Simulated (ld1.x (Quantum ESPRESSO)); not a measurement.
**Pseudopotential generation for Pm: ultrasoft, PBE**

Aim: build the potential from the settings below, then test how well it stands in for the atom: other configurations, scattering, ghost states and the plane-wave cutoff that it needs.

The numbers are computed with ld1.x (Quantum ESPRESSO) 7.5 (PBE, scalar-relativistic, spin-unpolarised reference atom).

## Step 1: Starting point

The settings as typed:

| Property | Result |
| --- | --- |
| element | promethium (Pm, Z = 61) |
| type | ultrasoft |
| frozen core | [Kr] 4d10 |
| valence charge | 15 |
| reference configuration | 4f5 5s2 5p6 5d1 6s1 6p0 |
| partial waves | 5s (bound): rcut 2.10, rcutus 2.55 bohr; 6s (bound): rcut 2.10, rcutus 2.55 bohr; 5p (bound): rcut 2.25, rcutus 2.60 bohr; 6p (bound, empty): rcut 2.25, rcutus 2.60 bohr; 5d (bound): rcut 2.55, rcutus 3.20 bohr; 5d channel at 0.7 Ry: rcut 2.55, rcutus 3.20 bohr; 4f (bound): rcut 1.25, rcutus 1.45 bohr; 4f channel at 1.8 Ry: rcut 1.25, rcutus 1.45 bohr |
| local potential | all-electron potential smoothed inside 1.65 bohr (lloc = -2) |
| core correction | not asked for |
| augmentation charge | PSQ, inside the norm-conserving radii |

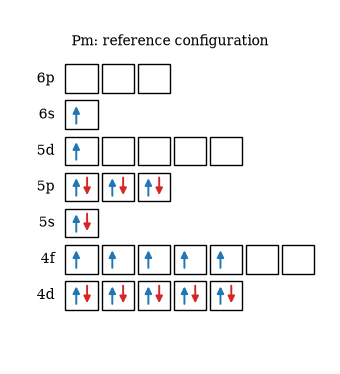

The outer shells as boxes. The arrows follow Hund's rule for the drawing; the calculation itself is spin-unpolarised.

## Step 2: Generation

Pm.in

```
 &input
   title='Pm', zed=61., rel=1, dft='PBE', iswitch=3,
   config='[Xe] 4f5 5d1 6s1 6p0',
   nld=4, rlderiv=3.50, eminld=-5.0, emaxld=5.0, deld=0.02
 /
 &inputp
   pseudotype=3, tm=.true., lloc=-2, rcloc=1.65,
   nlcc=.false.,
   which_augfun='PSQ', rmatch_augfun_nc=.true.,
   file_pseudopw='Pm.UPF', file_wfcaegen='ae.wfc', file_wfcncgen='nc.wfc', file_beta='beta', file_chi='chi', file_wfcusgen='us.wfc'
 /
8
5S  1  0   2.00   0.00  2.10  2.55  0.0
6S  2  0   1.00   0.00  2.10  2.55  0.0
5P  2  1   6.00   0.00  2.25  2.60  0.0
6P  3  1   0.00   0.00  2.25  2.60  0.0
5D  3  2   1.00   0.00  2.55  3.20  0.0
5D  3  2   0.00   0.70  2.55  3.20  0.0
4F  4  3   5.00   0.00  1.25  1.45  0.0
4F  4  3   0.00   1.80  1.25  1.45  0.0
 &test
   configts(1)='4f5 5s2 5p6 5d1 6s1 6p0'
 /
```

Run with:

```
ld1.x < Pm.in > Pm.out
```

What the program wrote to Pm.out (without the banner and most projector matrices):

```text
     Program LD1 v.7.5
     --------------------------- All-electron run ----------------------------

     Pm
     scalar relativistic calculation

     atomic number is 61.00
     dft =PBE   lsd =0 sic =0 latt =0  beta=0.20 tr2=1.0E-14
     Exchange-correlation= PBE
                           (   1   4   3   4   0   0   0)
     mesh =1259 r(mesh) = 100.89962 a.u. xmin = -7.00 dx = 0.01250
     1 Ry =  13.60569312 eV, c = 137.03599908

     n l     nl                  e(Ry)          e(Ha)          e(eV)
     1 0     1S 1( 2.00)     -3309.1691     -1654.5846    -45023.5399
     2 0     2S 1( 2.00)      -537.9630      -268.9815     -7319.3592
     2 1     2P 1( 6.00)      -480.3805      -240.1903     -6535.9097
     3 0     3S 1( 2.00)      -117.2566       -58.6283     -1595.3578
     3 1     3P 1( 6.00)       -99.1787       -49.5893     -1349.3949
     4 0     4S 1( 2.00)       -23.2549       -11.6274      -316.3990
     4 1     4P 1( 6.00)       -17.3231        -8.6615      -235.6924
     3 2     3D 1(10.00)       -74.4125       -37.2063     -1012.4341
     5 0     5S 1( 2.00)        -2.9931        -1.4966       -40.7237
     5 1     5P 1( 6.00)        -1.5876        -0.7938       -21.5999
     4 2     4D 1(10.00)        -8.9472        -4.4736      -121.7322
     4 3     4F 1( 5.00)        -0.0812        -0.0406        -1.1049
     5 2     5D 1( 1.00)        -0.0885        -0.0443        -1.2042
     6 0     6S 1( 1.00)        -0.2318        -0.1159        -3.1543
     6 1     6P 1( 0.00)        -0.0768        -0.0384        -1.0450

     final scf error:  3.1E-15 reached in  31 iterations

     Etot =  -20041.002962 Ry,  -10020.501481 Ha, -272671.736179 eV

     Ekin =   21377.128892 Ry,   10688.564446 Ha,  290850.655562 eV
     Encl =  -48735.600098 Ry,  -24367.800049 Ha, -663081.619098 eV
     Eh   =    7774.809655 Ry,    3887.404828 Ha,  105781.674257 eV
     Exc  =    -457.341412 Ry,    -228.670706 Ha,   -6222.446899 eV

     normalization and overlap integrals

     s(1S/1S) =  1.000000  <r> =   0.0232  <r2> =    0.0007  r(max) =   0.0148
     s(2S/2S) =  1.000000  <r> =   0.0990  <r2> =    0.0116  r(max) =   0.0843
     s(2P/2P) =  1.000000  <r> =   0.0871  <r2> =    0.0093  r(max) =   0.0673
     s(3S/3S) =  1.000000  <r> =   0.2605  <r2> =    0.0775  r(max) =   0.2379
     s(3P/3P) =  1.000000  <r> =   0.2588  <r2> =    0.0776  r(max) =   0.2350
     s(4S/4S) =  1.000000  <r> =   0.5928  <r2> =    0.3965  r(max) =   0.5497
     s(4P/4P) =  1.000000  <r> =   0.6277  <r2> =    0.4480  r(max) =   0.5779
     s(3D/3D) =  1.000000  <r> =   0.2362  <r2> =    0.0657  r(max) =   0.1924
     s(5S/5S) =  1.000000  <r> =   1.4429  <r2> =    2.3445  r(max) =   1.2861
     s(5P/5P) =  1.000000  <r> =   1.7022  <r2> =    3.3011  r(max) =   1.4757
     s(4D/4D) =  1.000000  <r> =   0.6880  <r2> =    0.5494  r(max) =   0.6000
     s(4F/4F) =  1.000004  <r> =   1.0875  <r2> =    1.7407  r(max) =   0.6387
     s(5D/5D) =  1.000000  <r> =   3.6986  <r2> =   17.6978  r(max) =   2.2856
     s(6S/6S) =  1.000000  <r> =   4.5397  <r2> =   23.5350  r(max) =   3.8157
     s(6P/6P) =  1.000000  <r> =   6.5752  <r2> =   50.0432  r(max) =   5.2811

     ------------------------ End of All-electron run ------------------------

     --------------------- Generating US pseudopotential ---------------------

      Generating local potential from pseudized AE potential:
      Matching radius rcloc =   1.6500
      Enforcing V''(0)=0 (lloc=-2)

      Local pseudo, rcloc= 1.631 Estimated cut-off energy=    11.86 Ry
      Wfc-us  5S rcutus= 2.558  Estimated cut-off energy=     8.64 Ry
      Wfc-us  6S rcutus= 2.558  Estimated cut-off energy=    17.56 Ry
      Wfc-us  5P rcutus= 2.622  Estimated cut-off energy=    12.34 Ry
      Wfc-us  6P rcutus= 2.622  Estimated cut-off energy=    22.57 Ry
      Wfc-us  5D rcutus= 3.203  Estimated cut-off energy=    11.03 Ry
      Wfc-us  5D rcutus= 3.203  Estimated cut-off energy=    17.55 Ry
      Wfc-us  4F rcutus= 1.439  Estimated cut-off energy=    76.20 Ry
      Wfc-us  4F rcutus= 1.439  Estimated cut-off energy=   122.83 Ry

     Q pseudized with Bessel functions
     Expected ecutrho=     382.2884 due to l1=  3   l2=  3

     ------------------- End of pseudopotential generation -------------------

     [... the all-electron block is printed once more ...]


     Computing logarithmic derivative in   3.51801
     Computing logarithmic derivative in   3.51801
     Computing the partial wave expansion
     R is outside the sphere for l=    0 j= 0.00
     R is outside the sphere for l=    0 j= 0.00
     R is outside the sphere for l=    1 j= 0.00
     R is outside the sphere for l=    1 j= 0.00
     R is outside the sphere for l=    2 j= 0.00
     R is outside the sphere for l=    2 j= 0.00
     R is outside the sphere for l=    3 j= 0.00
     R is outside the sphere for l=    3 j= 0.00

     ---------------------- Testing the pseudopotential ----------------------

     Pm
     scalar relativistic calculation

     atomic number is 61.00   valence charge is 15.00
     dft =PBE   lsd =0 sic =0 latt =0  beta=0.20 tr2=1.0E-14
     mesh =1259 r(mesh) = 100.89962 xmin = -7.00 dx = 0.01250

     n l     nl             e AE (Ry)        e PS (Ry)    De AE-PS (Ry)
     4 3     4F   1( 5.00)       -0.08121       -0.08120       -0.00001
     1 0     5S   1( 2.00)       -2.99314       -2.99313       -0.00001
     2 1     5P   1( 6.00)       -1.58756       -1.58756       -0.00001
     3 2     5D   1( 1.00)       -0.08851       -0.08850       -0.00000
     2 0     6S   1( 1.00)       -0.23184       -0.23184       -0.00000
     3 1     6P   1( 0.00)       -0.07681       -0.07681       -0.00000

     eps = 8.3E-15  iter = 12

     Etot =  -20041.002962 Ry,  -10020.501481 Ha, -272671.736179 eV
     Etotps =  -135.841335 Ry,     -67.920668 Ha,   -1848.215518 eV

     Ekin =      44.776084 Ry,      22.388042 Ha,     609.209655 eV
     Encl =    -304.905978 Ry,    -152.452989 Ha,   -4148.457169 eV
     Ehrt =     124.427983 Ry,      62.213991 Ha,    1692.928949 eV
     Ecxc =     -15.930142 Ry,      -7.965071 Ha,    -216.740617 eV
     Epseu=      15.790718 Ry,       7.895359 Ha,     214.843664 eV

     ---------------------- End of pseudopotential test ----------------------
```

Run time: 1.7 s. Hardware: 1 thread of Neoverse-V2, shared host. (Generation and the later configuration tests together.)

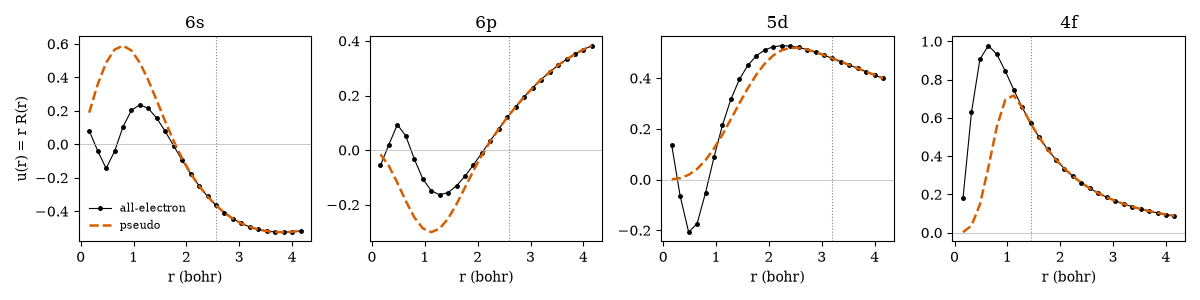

Bound waves of the atom and their pseudo partners (6s, 6p, 5d, 4f), with the matching radii dotted. The curves join 26 sampled radii, too few to resolve the innermost nodes.

## Step 3: Testing the new file in other configurations

Pm.test.in

```
 &input
   title='Pm', zed=61., rel=1, dft='PBE', iswitch=2,
   config='[Xe] 4f5 5d1 6s1 6p0'
 /
 &test
   file_pseudo='Pm.UPF', nconf=8,
   configts(1)='4f5 5s2 5p6 5d1 6s1 6p0',
   configts(2)='4f5 5s2 5p6 5d0 6s2 6p0',
   configts(3)='4f5 5s2 5p6 5d0 6s1 6p0',
   configts(4)='4f5 5s2 5p6 5d0 6s0 6p0',
   configts(5)='4f6 5s2 5p6 5d0 6s0 6p0',
   configts(6)='4f5 5s2 5p5 5d0 6s2 6p0',
   configts(7)='4f5 5s1 5p6 5d0 6s2 6p0',
   configts(8)='4f5 5s2 5p6 5d0.5 6s1.5 6p0'
 /
```

Run with:

```
ld1.x < Pm.test.in > Pm.test.out
```

Pm.test.out, the pseudopotential blocks:

```text
     ---------------------- Testing the pseudopotential ----------------------

     Pm
     scalar relativistic calculation

     atomic number is 61.00   valence charge is 15.00
     dft =PBE   lsd =0 sic =0 latt =0  beta=0.20 tr2=1.0E-14
     mesh =1259 r(mesh) = 100.89962 xmin = -7.00 dx = 0.01250

     n l     nl             e AE (Ry)        e PS (Ry)    De AE-PS (Ry)
     4 3     4F   1( 5.00)       -0.08121       -0.08120       -0.00001
     1 0     5S   1( 2.00)       -2.99314       -2.99313       -0.00001
     2 1     5P   1( 6.00)       -1.58756       -1.58756       -0.00001
     3 2     5D   1( 1.00)       -0.08851       -0.08850       -0.00000
     2 0     6S   1( 1.00)       -0.23184       -0.23184       -0.00000
     3 1     6P   1( 0.00)       -0.07681       -0.07681       -0.00000

     eps = 8.3E-15  iter = 12

     Etot =  -20041.002962 Ry,  -10020.501481 Ha, -272671.736179 eV
     Etotps =  -135.841335 Ry,     -67.920668 Ha,   -1848.215518 eV

     Ekin =      44.776084 Ry,      22.388042 Ha,     609.209655 eV
     Encl =    -304.905978 Ry,    -152.452989 Ha,   -4148.457169 eV
     Ehrt =     124.427983 Ry,      62.213991 Ha,    1692.928949 eV
     Ecxc =     -15.930142 Ry,      -7.965071 Ha,    -216.740617 eV
     Epseu=      15.790718 Ry,       7.895359 Ha,     214.843664 eV

     ---------------------- End of pseudopotential test ----------------------

     ---------------------- Testing the pseudopotential ----------------------

     Pm
     [...]
     n l     nl             e AE (Ry)        e PS (Ry)    De AE-PS (Ry)
     4 3     4F   1( 5.00)       -0.15819       -0.15145       -0.00674  !
     1 0     5S   1( 2.00)       -3.07751       -3.08103        0.00351
     2 1     5P   1( 6.00)       -1.66629       -1.66412       -0.00216
     3 2     5D   1( 0.00)       -0.13249       -0.13408        0.00159
     2 0     6S   1( 2.00)       -0.26032       -0.26040        0.00008
     3 1     6P   1( 0.00)       -0.08965       -0.09026        0.00061

     eps = 4.6E-15  iter = 12

     Etot =  -20041.139296 Ry,  -10020.569648 Ha, -272673.591103 eV
     Etotps =  -135.977078 Ry,     -67.988539 Ha,   -1850.062390 eV
     dEtot_ae =      -0.136334 Ry
     dEtot_ps =      -0.135743 Ry,   Delta E=      -0.000592 Ry

     [...]
     ---------------------- End of pseudopotential test ----------------------

     ---------------------- Testing the pseudopotential ----------------------

     Pm
     [...]
     n l     nl             e AE (Ry)        e PS (Ry)    De AE-PS (Ry)
     4 3     4F   1( 5.00)       -0.59916       -0.59233       -0.00683  !
     1 0     5S   1( 2.00)       -3.52342       -3.52696        0.00353
     2 1     5P   1( 6.00)       -2.11112       -2.10766       -0.00346
     3 2     5D   1( 0.00)       -0.53395       -0.53548        0.00153
     2 0     6S   1( 1.00)       -0.61079       -0.61067       -0.00012
     3 1     6P   1( 0.00)       -0.38764       -0.38892        0.00127

     eps = 9.4E-16  iter = 10

     Etot =  -20040.707645 Ry,  -10020.353822 Ha, -272667.718180 eV
     Etotps =  -135.545273 Ry,     -67.772637 Ha,   -1844.187393 eV
     dEtot_ae =       0.295317 Ry
     dEtot_ps =       0.296062 Ry,   Delta E=      -0.000744 Ry

     [...]
     ---------------------- End of pseudopotential test ----------------------

     ---------------------- Testing the pseudopotential ----------------------

     Pm
     [...]
     n l     nl             e AE (Ry)        e PS (Ry)    De AE-PS (Ry)
     4 3     4F   1( 5.00)       -1.11651       -1.11009       -0.00642  !
     1 0     5S   1( 2.00)       -4.04600       -4.04928        0.00328
     2 1     5P   1( 6.00)       -2.62929       -2.62427       -0.00502  !
     3 2     5D   1( 0.00)       -0.99993       -1.00095        0.00102
     2 0     6S   1( 0.00)       -0.99884       -0.99860       -0.00024
     3 1     6P   1( 0.00)       -0.71435       -0.71697        0.00262

     eps = 8.8E-15  iter = 10

     Etot =  -20039.903542 Ry,  -10019.951771 Ha, -272656.777802 eV
     Etotps =  -134.741151 Ry,     -67.370575 Ha,   -1833.246747 eV
     dEtot_ae =       1.099420 Ry
     dEtot_ps =       1.100184 Ry,   Delta E=      -0.000764 Ry

     [...]
     ---------------------- End of pseudopotential test ----------------------
```

4 tests gave no usable energy difference (4f6 5s2 5p6 5d0 6s0 6p0; 4f5 5s2 5p5 5d0 6s2 6p0; 4f5 5s1 5p6 5d0 6s2 6p0; 4f5 5s2 5p6 5d0.5 6s1.5 6p0); the test run stopped with "negative rho".

Energies count from the reference configuration 4f5 5s2 5p6 5d1 6s1 6p0; the error is all-electron less pseudo.

```tsv
valence configuration	charge	ΔE all-electron (eV)	error AE − PS (meV)
4f5 5s2 5p6 5d0 6s2 6p0	0	-1.855	-8.1
4f5 5s2 5p6 5d0 6s1 6p0	+1	4.018	-10
4f5 5s2 5p6 5d0 6s0 6p0	+2	14.958	-10
```

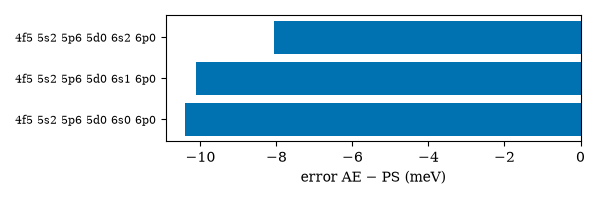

Error of the potential in each test configuration.

## Step 4: Does it scatter like the atom?

Taken from the files of the generation run. The phase is arctan(r·u′/u) with u = r·R, unwrapped, with energies in Ry. A pole is an energy at which the radial function vanishes at the test radius. The pseudo phase is shifted by a multiple of π to meet the all-electron one at the reference energy. Levels narrower than the energy grid can be missing from the poles. The last column is the largest difference on the grid between −1 and +1 Ry.

```tsv
channel	radius (bohr)	reference (Ry)	poles AE	poles PS	window around the reference with phases within 0.05 rad (Ry)	largest difference near zero (rad)
s	3.52	-0.23	-2.98, 1.36	-2.98, 1.35, 4.27	below 2.7	0.001
p	3.52	-0.08	-1.53, 2.30	-1.53, 2.35	below 3.9	0.004
d	3.52	-0.09	0.39, 4.04	0.39, 3.12, 4.96	below 2.8	0.000
f	3.52	-0.08	-0.06, 2.50	-0.06, 2.50	the whole range	0.000
```

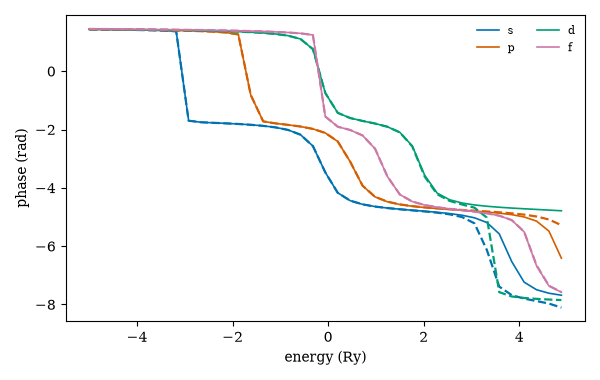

All-electron (solid) and pseudo (dashed) phases against energy.

## Step 5: Cutoff and ghost test in a Bessel basis

A separate test, outside the generator: the pseudo-atom's Hamiltonian at the reference potential is diagonalised in spherical Bessel functions j_l(qr) that vanish at 20 bohr, with q² up to the cutoff.

All-electron valence levels (Ry): 5s -2.9931, 6s -0.2318, 5p -1.5876, 6p -0.0768, 5d -0.0885, 4f -0.0812. The lowest levels of each channel (Ry) by cutoff; the last column sums, over occupied levels, occupation times the distance from the level at 400 Ry. A positive value at high cutoff is not a bound level.

```csv
cutoff (Ry),s #1,s #2,p #1,p #2,d #1,f #1,Σ f·Δε (mRy)
8,-2.9920,-0.2191,-1.5766,-0.0682,-0.0875,0.0826,900.9
18,-2.9931,-0.2317,-1.5874,-0.0765,-0.0885,0.0825,820.1
35,-2.9931,-0.2318,-1.5876,-0.0767,-0.0885,0.0639,725.6
55,-2.9931,-0.2318,-1.5876,-0.0767,-0.0885,-0.0713,49.8
70,-2.9931,-0.2318,-1.5876,-0.0767,-0.0885,-0.0800,6.0
90,-2.9931,-0.2318,-1.5876,-0.0767,-0.0885,-0.0805,3.6
110,-2.9931,-0.2318,-1.5876,-0.0767,-0.0885,-0.0811,0.7
140,-2.9931,-0.2318,-1.5876,-0.0767,-0.0885,-0.0812,0.5
400,-2.9931,-0.2318,-1.5876,-0.0767,-0.0885,-0.0813,0.0
```

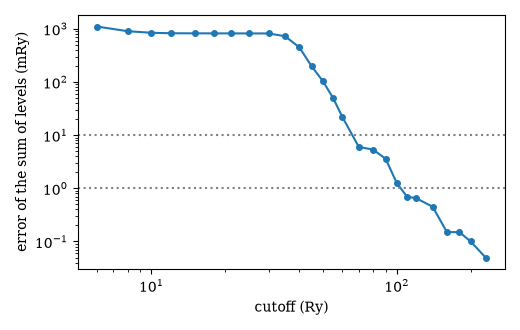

Occupation-weighted error of the valence levels against the cutoff; the dotted lines mark 10 and 1 mRy.

The sum stays within 10 mRy from 70 Ry and within 1 mRy from 110 Ry. The sum leaves out empty levels, which can need more. Ghost test: no level below the all-electron spectrum of its channel (s, p, d, f tested).

## Step 6: Outcome

```
                                                quantity                                                    value
               cutoffs for 10 and 1 mRy, occupied levels                                         70 Ry and 110 Ry
                                            bound ghosts                                               none found
                            largest test error (AE − PS)  -10 meV, for 4f5 5s2 5p6 5d0 6s0 6p0 (4 tests unsolved)
largest phase difference near zero energy, channels read                                                0.004 rad
         lowest eigenvalue of the overlap (Bessel basis)                                                0.007 (p)
               density cutoff estimated by the generator                                                   382 Ry
```

The overlap operator is nearly singular (0.007). By total energies transferability is good where solved: the largest error is 10 meV on 15.0 eV, for 4f5 5s2 5p6 5d0 6s0 6p0. The test run broke off, so later configurations gave nothing; the verdict rests on few tests. The potential is of middling hardness: the looser tolerance needs 70 Ry. The slowest occupied level is 4f: taken alone it needs 90 Ry to come within 1 mRy, against 15 Ry for 6s. It is free of bound ghosts as far as tested. Near zero energy the phases of the channels with partial waves agree within 0.004 rad.
